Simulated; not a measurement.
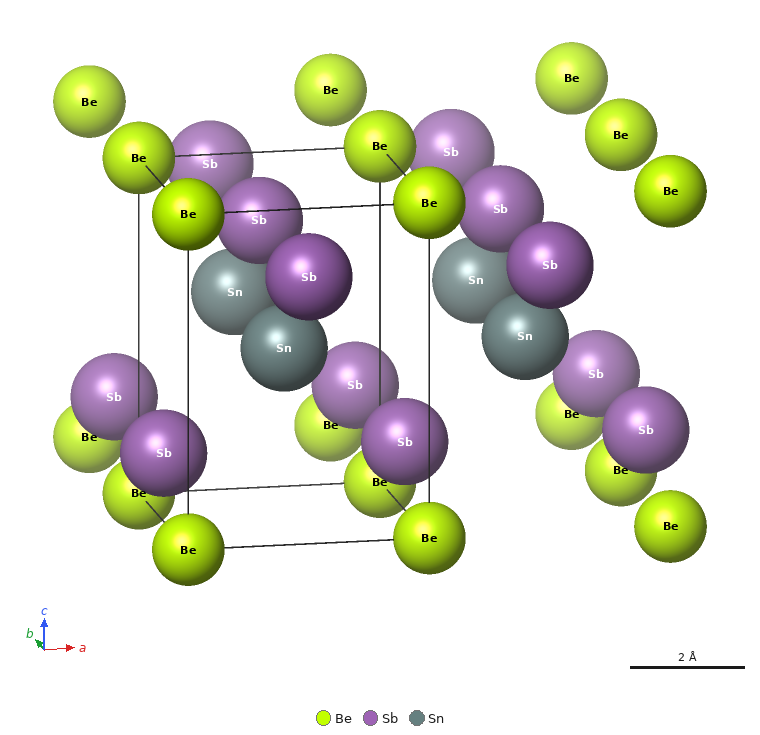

Fig. 1: The structure as given in the input (spheres-only view of the cell of the calculation, repeated 2 × 2 × 1, seen slightly off an axis). An atom can appear more than once, as a periodic image.

**Single-point calculation of BeSnSb2**

The run: single-point calculation of BeSnSb2 (P-4m2, 4 atoms in the cell). Method and program: DFT, r2SCAN, plane waves, PAW.

The structure was built on a prototype by a generator; it need not be a known phase. The geometry comes from this level: r2SCAN.

## The input
```yaml
crystal:
  lattice:
    - [4.3263947144, 0.0, 0.0]
    - [0.0, 4.3263947144, 0.0]
    - [0.0, 0.0, 6.0624185639]
  atoms:
    - { symbol: Be, position: [0.0, 0.0, 0.0] }
    - { symbol: Sb, position: [0.0, 0.5, 0.2035949248] }
    - { symbol: Sn, position: [0.5, 0.5, 0.5] }
    - { symbol: Sb, position: [0.5, 0.0, 0.7964050752] }
kpoints:
  mp_grid: { grid: [4, 4, 4] }
hamiltonian:
  xc: r2scan
scf:
  occupations: { method: fermi_dirac, width: 0.02 }
  n_extra_bands: 5
  mixing: { beta: 5.0 }
  max_iter: 89
output:
  forces: true
  stress: true
  eigenvalues: true
```

Machine: 4 threads of Arm Neoverse V2, 24 GiB of memory available, shared host.

Run as:
```bash
dft run input.yaml --threads 4 --pin off --max-ram 3686MiB --backend cpu --events-out ev --progress --plain --runs-dir out
```

## Output
```
Error: invalid value for `scf.mixing.beta`: must be finite and in (0, 1]; got 5
```

## What the run reported

```json
{"quantity": "outcome", "value": "refused by the program"}
{"quantity": "space group (tolerance 0.01 Å)", "value": "P-4m2 (115)"}
```

Some settings of this run were drawn to be unusual or wrong. The program refused the input: “invalid value for `scf.mixing.beta`: must be finite and in (0, 1]; got 5”

Cost: the run behind this (4 atoms in its input) lasted 0.04 s of wall time on 4 threads of Arm Neoverse V2. The machine was shared, and the program was a development build.
